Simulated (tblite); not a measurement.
**C₂H₃ClSn: geometry relaxation (part 1 of 2)**

C₂H₃ClSn, SMILES C#[C][SnH2][Cl], computed with GFN1-xTB, R-SCC (tblite 0.8.0).

The geometry comes from this level: GFN2-xTB.

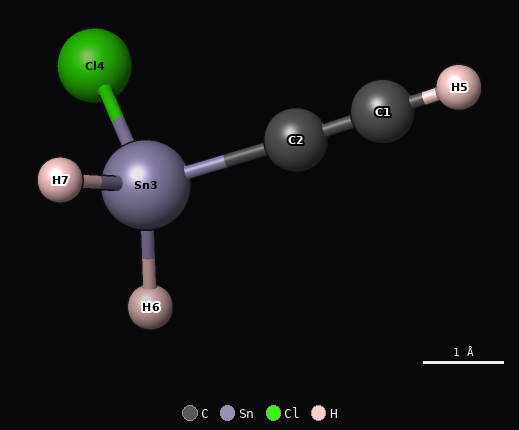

Figure 1. The starting structure (ball-and-stick view, seen at a tilt; atoms are numbered from 1 in the order of the input). Sticks mark near contacts. Bond lengths as drawn: Cl–Sn 2.29 Å, C–C 1.20 Å, C–H 1.05 Å, C–Sn 2.08 Å and H–Sn 1.68 to 1.69 Å.

### Input file (calc.py)
```python
"""GFN1-xTB geometry optimisation"""
import json
import numpy as np
from tblite.interface import Calculator
from tblite.interface import symbols_to_numbers
from scipy.optimize import minimize

symbols = list(map(str, np.loadtxt("input.xyz", skiprows=2, usecols=0, dtype=str, ndmin=1)))
numbers = np.array(symbols_to_numbers(symbols))
positions = np.loadtxt("input.xyz", skiprows=2, usecols=(1, 2, 3), ndmin=2) / 0.52917721

xtb = Calculator("GFN1-xTB", numbers, positions, charge=0, uhf=0)
xtb.set("verbosity", 0)
xtb.set("accuracy", 0.01)
last, frames, energies, grads = [None], [], [], []

def fun(x):
    xtb.update(x.reshape(-1, 3))
    last[0] = xtb.singlepoint(last[0])
    return float(last[0].get('energy')), last[0].get('gradient').ravel()

def show(x):
    e, g = fun(x)
    frames.append(x.reshape(-1, 3).tolist())
    energies.append(e)
    grads.append(g.reshape(-1, 3).tolist())
    print(f"{len(energies) - 1:4d} {e:16.9f} {np.abs(g).max():12.3e} {np.linalg.norm(g):12.3e}")

print("step      energy/Eh       max grad     grad norm")
show(positions.ravel())
opt = minimize(fun, positions.ravel(), jac=True, method="BFGS", callback=show, options={"gtol": 3e-05, "maxiter": 500})
print("converged:", opt.success, "-", opt.message)
fun(opt.x)
wfn = last[0]
final = opt.x.reshape(-1, 3)
print("final geometry (angstrom)")
for s, p in zip(symbols, final * 0.529177210903):
    print(f"{s:<2} {p[0]:12.6f} {p[1]:12.6f} {p[2]:12.6f}")
print(f"total energy: {wfn.get('energy') * 627.5095:.8f} kcal/mol")
eps = np.atleast_2d(wfn.get("orbital-energies")) * 27.211386
occ = np.atleast_2d(wfn.get("orbital-occupations"))
filled = occ.sum(axis=0) if eps.shape[0] == 1 else occ[0]
homo = np.nonzero(filled > 0.5)[0].max()
print("  MO   occupation   energy/eV")
for i in range(max(0, homo - 4), min(eps.shape[1], homo + 5)):
    print(f"{i + 1:4d} {filled[i]:10.4f} {eps[0, i]:12.4f}")
mu = wfn.get("dipole") * 2.541746
print(f"Dipole moment: {np.linalg.norm(mu):.4f} D, components " + " ".join(f"{c:.4f}" for c in mu))
q = wfn.get("charges")
print("Charges:", " ".join(f"{s}{i + 1}={c:+.4f}" for i, (s, c) in enumerate(zip(symbols, q))))
out = {k: np.asarray(wfn.get(k)).tolist() for k in ("energy", "gradient", "charges", "dipole", "orbital-energies", "orbital-occupations")}
out.update(symbols=symbols, positions=(positions * 0.529177210903).tolist(), final=final.tolist(), frames=frames, step_energies=energies, grads=grads, success=bool(opt.success))
json.dump(out, open("results.json", "w"))
```

### File input.xyz
```
7

C      0.326570    -2.041160     0.613930
C      0.198290    -0.882200     0.323120
Sn    -0.061990     1.106470    -0.224070
Cl    -1.717280     1.149810    -1.804730
H      0.442380    -3.055290     0.875560
H     -0.549000     2.013070     1.110780
H      1.361030     1.709300    -0.894600
```

Launched with:
```bash
python calc.py
```

### What the program printed
```
step      energy/Eh       max grad     grad norm
   0    -12.519995401    9.615e-03    1.896e-02
   1    -12.520295622    6.810e-03    1.322e-02
   2    -12.520589963    7.843e-03    1.172e-02
   3    -12.520611147    8.634e-03    1.315e-02
   4    -12.520646222    4.636e-03    7.897e-03
   5    -12.520696246    2.000e-03    3.854e-03
   6    -12.520731237    4.107e-03    5.890e-03
   7    -12.520757754    3.529e-03    4.997e-03
   8    -12.520769792    1.041e-03    2.340e-03
   9    -12.520775143    8.495e-04    1.779e-03
  10    -12.520781306    2.128e-03    2.782e-03
  11    -12.520790349    2.962e-03    3.621e-03
  12    -12.520798793    2.319e-03    2.867e-03
  13    -12.520802533    7.933e-04    1.125e-03
  14    -12.520803317    2.151e-04    4.432e-04
  15    -12.520803605    2.974e-04    5.155e-04
  16    -12.520804086    5.111e-04    6.948e-04
  17    -12.520804886    6.682e-04    8.683e-04
  18    -12.520806070    6.787e-04    8.997e-04
  19    -12.520806874    4.029e-04    5.827e-04
  20    -12.520807127    1.260e-04    2.306e-04
  21    -12.520807187    5.785e-05    1.091e-04
  22    -12.520807203    6.292e-05    1.119e-04
  23    -12.520807231    8.136e-05    1.214e-04
  24    -12.520807273    8.356e-05    1.300e-04
  25    -12.520807318    7.406e-05    1.246e-04
  26    -12.520807346    4.941e-05    1.075e-04
  27    -12.520807366    4.933e-05    9.910e-05
  28    -12.520807385    5.780e-05    1.051e-04
  29    -12.520807415    6.365e-05    1.286e-04
  30    -12.520807462    8.329e-05    1.705e-04
  31    -12.520807535    1.435e-04    2.213e-04
  32    -12.520807640    1.848e-04    2.552e-04
  33    -12.520807748    1.645e-04    2.249e-04
  34    -12.520807825    8.484e-05    1.300e-04
  35    -12.520807850    2.715e-05    5.628e-05
converged: True - Optimization terminated successfully.
final geometry (angstrom)
C      0.327141    -2.038059     0.615792
C      0.194837    -0.880331     0.316644
Sn    -0.032949     1.108446    -0.197029
Cl    -1.699100     1.172065    -1.791436
H      0.445907    -3.057748     0.881316
H     -0.570644     1.997265     1.089029
H      1.334809     1.698360    -0.914326
total energy: -7856.92587382 kcal/mol
  MO   occupation   energy/eV
   7     2.0000     -13.2457
   8     2.0000     -12.7157
   9     2.0000     -12.6939
  10     2.0000     -12.4703
  11     2.0000     -12.4495
  12     0.0000      -6.6745
  13     0.0000      -6.4405
  14     0.0000      -5.5904
  15     0.0000      -4.2640
Dipole moment: 3.1696 D, components 2.3065 0.1983 2.1650
Charges: C1=-0.0484 C2=-0.0534 Sn3=+0.1087 Cl4=-0.1760 H5=+0.0624 H6=+0.0535 H7=+0.0534
```

### Trajectory as extended XYZ (Å, eV, eV/Å), 30 of the 36 frames kept, from step=0 to step=35
```
7
Properties=species:S:1:pos:R:3:forces:R:3 step=0 energy=-340.68643
C     0.3266   -2.0412    0.6139   -0.0179   0.1178  -0.0276
C     0.1983   -0.8822    0.3231   -0.0790   0.2501  -0.1175
Sn   -0.0620    1.1065   -0.2241    0.4944   0.1808   0.4587
Cl   -1.7173    1.1498   -1.8047   -0.1351   0.0202  -0.1330
H     0.4424   -3.0553    0.8756    0.0409  -0.2406   0.0721
H    -0.5490    2.0131    1.1108    0.0237  -0.1950  -0.3117
H     1.3610    1.7093   -0.8946   -0.3271  -0.1332   0.0591
7
Properties=species:S:1:pos:R:3:forces:R:3 step=1 energy=-340.69460
C     0.3264   -2.0400    0.6137   -0.0204   0.1445  -0.0338
C     0.1975   -0.8796    0.3219   -0.0480   0.0467  -0.0577
Sn   -0.0569    1.1083   -0.2193    0.3502   0.1441   0.3224
Cl   -1.7187    1.1500   -1.8061   -0.0481   0.0198  -0.0501
H     0.4428   -3.0578    0.8763    0.0226  -0.0960   0.0332
H    -0.5488    2.0111    1.1076    0.0079  -0.1534  -0.2503
H     1.3577    1.7079   -0.8940   -0.2641  -0.1056   0.0364
7
Properties=species:S:1:pos:R:3:forces:R:3 step=2 energy=-340.70261
C     0.3257   -2.0351    0.6125    0.0427  -0.4033   0.1058
C     0.1957   -0.8773    0.3197   -0.0522   0.2610  -0.0915
Sn   -0.0444    1.1134   -0.2078    0.0242  -0.0363   0.0271
Cl   -1.7206    1.1507   -1.8081    0.1328   0.0207   0.1223
H     0.4436   -3.0615    0.8776   -0.0192   0.2241  -0.0536
H    -0.5484    2.0056    1.0987   -0.0395  -0.0371  -0.0795
H     1.3484    1.7042   -0.8927   -0.0889  -0.0290  -0.0306
7
Properties=species:S:1:pos:R:3:forces:R:3 step=4 energy=-340.70414
C     0.3259   -2.0374    0.6131   -0.0284   0.2245  -0.0549
C     0.1949   -0.8755    0.3186    0.0097  -0.2384   0.0411
Sn   -0.0420    1.1137   -0.2056   -0.0186  -0.0450  -0.0136
Cl   -1.7188    1.1511   -1.8065    0.1382   0.0204   0.1276
H     0.4436   -3.0594    0.8771   -0.0022   0.0671  -0.0137
H    -0.5490    2.0042    1.0961   -0.0481  -0.0145  -0.0429
H     1.3455    1.7032   -0.8930   -0.0506  -0.0141  -0.0435
7
Properties=species:S:1:pos:R:3:forces:R:3 step=5 energy=-340.70550
C     0.3257   -2.0362    0.6129    0.0017  -0.0399   0.0116
C     0.1946   -0.8772    0.3185   -0.0226   0.0677  -0.0341
Sn   -0.0417    1.1127   -0.2052    0.0033  -0.0572   0.0106
Cl   -1.7158    1.1517   -1.8037    0.1028   0.0198   0.0940
H     0.4435   -3.0573    0.8767    0.0012   0.0319  -0.0048
H    -0.5501    2.0036    1.0947   -0.0471  -0.0109  -0.0332
H     1.3438    1.7026   -0.8939   -0.0393  -0.0115  -0.0441
7
Properties=species:S:1:pos:R:3:forces:R:3 step=6 energy=-340.70645
C     0.3254   -2.0351    0.6127    0.0151  -0.1546   0.0400
C     0.1939   -0.8779    0.3178   -0.0342   0.2112  -0.0656
Sn   -0.0406    1.1113   -0.2039    0.0158  -0.0531   0.0232
Cl   -1.7114    1.1525   -1.7997    0.0614   0.0187   0.0548
H     0.4434   -3.0549    0.8762    0.0056  -0.0156   0.0070
H    -0.5518    2.0025    1.0921   -0.0472  -0.0014  -0.0125
H     1.3410    1.7017   -0.8953   -0.0165  -0.0051  -0.0468
7
Properties=species:S:1:pos:R:3:forces:R:3 step=7 energy=-340.70718
C     0.3252   -2.0343    0.6126    0.0134  -0.1351   0.0341
C     0.1929   -0.8775    0.3166   -0.0248   0.1815  -0.0515
Sn   -0.0388    1.1097   -0.2020    0.0210  -0.0269   0.0249
Cl   -1.7064    1.1536   -1.7952    0.0192   0.0173   0.0149
H     0.4435   -3.0532    0.8760    0.0080  -0.0487   0.0150
H    -0.5541    2.0011    1.0892   -0.0466   0.0096   0.0118
H     1.3377    1.7006   -0.8973    0.0098   0.0023  -0.0491
7
Properties=species:S:1:pos:R:3:forces:R:3 step=8 energy=-340.70750
C     0.3250   -2.0340    0.6126    0.0041  -0.0504   0.0120
C     0.1922   -0.8766    0.3157   -0.0062   0.0535  -0.0143
Sn   -0.0374    1.1086   -0.2005    0.0198   0.0048   0.0189
Cl   -1.7036    1.1544   -1.7926   -0.0021   0.0161  -0.0051
H     0.4437   -3.0529    0.8761    0.0065  -0.0437   0.0131
H    -0.5559    2.0005    1.0877   -0.0441   0.0142   0.0233
H     1.3360    1.7000   -0.8990    0.0220   0.0054  -0.0478
7
Properties=species:S:1:pos:R:3:forces:R:3 step=10 energy=-340.70782
C     0.3249   -2.0344    0.6127   -0.0059   0.0446  -0.0122
C     0.1918   -0.8759    0.3151    0.0160  -0.1094   0.0312
Sn   -0.0358    1.1085   -0.1990    0.0146   0.0370   0.0080
Cl   -1.7018    1.1556   -1.7912   -0.0072   0.0148  -0.0097
H     0.4441   -3.0544    0.8766    0.0000   0.0011   0.0007
H    -0.5590    2.0007    1.0878   -0.0335   0.0093   0.0178
H     1.3359    1.6999   -0.9022    0.0160   0.0028  -0.0359
7
Properties=species:S:1:pos:R:3:forces:R:3 step=11 energy=-340.70806
C     0.3249   -2.0352    0.6128   -0.0073   0.0671  -0.0173
C     0.1917   -0.8762    0.3150    0.0239  -0.1523   0.0453
Sn   -0.0343    1.1091   -0.1976    0.0095   0.0422   0.0015
Cl   -1.7006    1.1570   -1.7903   -0.0061   0.0135  -0.0083
H     0.4444   -3.0558    0.8772   -0.0044   0.0278  -0.0072
H    -0.5625    2.0013    1.0886   -0.0208   0.0024   0.0076
H     1.3364    1.6999   -0.9058    0.0053  -0.0007  -0.0216
7
Properties=species:S:1:pos:R:3:forces:R:3 step=12 energy=-340.70829
C     0.3249   -2.0362    0.6131   -0.0041   0.0513  -0.0124
C     0.1917   -0.8774    0.3151    0.0235  -0.1192   0.0402
Sn   -0.0324    1.1100   -0.1959    0.0028   0.0289  -0.0033
Cl   -1.6992    1.1587   -1.7893   -0.0037   0.0121  -0.0056
H     0.4446   -3.0570    0.8777   -0.0067   0.0348  -0.0103
H    -0.5667    2.0019    1.0895   -0.0065  -0.0042  -0.0028
H     1.3371    1.6999   -0.9102   -0.0053  -0.0036  -0.0057
7
Properties=species:S:1:pos:R:3:forces:R:3 step=13 energy=-340.70839
C     0.3249   -2.0369    0.6132    0.0008   0.0151  -0.0026
C     0.1919   -0.8786    0.3155    0.0160  -0.0408   0.0215
Sn   -0.0314    1.1107   -0.1951   -0.0016   0.0071  -0.0039
Cl   -1.6985    1.1598   -1.7889   -0.0018   0.0113  -0.0037
H     0.4447   -3.0572    0.8778   -0.0054   0.0171  -0.0063
H    -0.5689    2.0022    1.0899    0.0002  -0.0060  -0.0062
H     1.3373    1.6999   -0.9124   -0.0082  -0.0038   0.0012
7
Properties=species:S:1:pos:R:3:forces:R:3 step=14 energy=-340.70842
C     0.3249   -2.0370    0.6133    0.0029  -0.0027   0.0022
C     0.1921   -0.8790    0.3157    0.0108   0.0021   0.0101
Sn   -0.0313    1.1109   -0.1951   -0.0028  -0.0039  -0.0028
Cl   -1.6985    1.1601   -1.7889   -0.0012   0.0111  -0.0031
H     0.4446   -3.0569    0.8777   -0.0035   0.0010  -0.0022
H    -0.5691    2.0021    1.0898    0.0001  -0.0049  -0.0048
H     1.3372    1.6998   -0.9126   -0.0062  -0.0028   0.0006
7
Properties=species:S:1:pos:R:3:forces:R:3 step=16 energy=-340.70844
C     0.3251   -2.0371    0.6134    0.0035  -0.0096   0.0042
C     0.1928   -0.8790    0.3163    0.0062   0.0263   0.0018
Sn   -0.0315    1.1107   -0.1953   -0.0034  -0.0097  -0.0015
Cl   -1.6986    1.1606   -1.7891   -0.0008   0.0101  -0.0025
H     0.4444   -3.0566    0.8775   -0.0013  -0.0134   0.0018
H    -0.5689    2.0018    1.0895   -0.0019  -0.0026  -0.0017
H     1.3368    1.6997   -0.9124   -0.0023  -0.0012  -0.0021
7
Properties=species:S:1:pos:R:3:forces:R:3 step=17 energy=-340.70846
C     0.3253   -2.0372    0.6135    0.0035  -0.0106   0.0048
C     0.1936   -0.8790    0.3171    0.0029   0.0344  -0.0028
Sn   -0.0317    1.1104   -0.1954   -0.0037  -0.0111  -0.0008
Cl   -1.6987    1.1615   -1.7893   -0.0003   0.0086  -0.0019
H     0.4442   -3.0567    0.8774    0.0000  -0.0200   0.0038
H    -0.5690    2.0015    1.0892   -0.0027  -0.0012   0.0002
H     1.3364    1.6995   -0.9124    0.0003  -0.0001  -0.0034
```

Timing: the tblite run behind this (7 atoms in its input) took 0.68 s (wall time) on one thread of Intel Xeon at 2.7 GHz. The host was shared with other jobs.
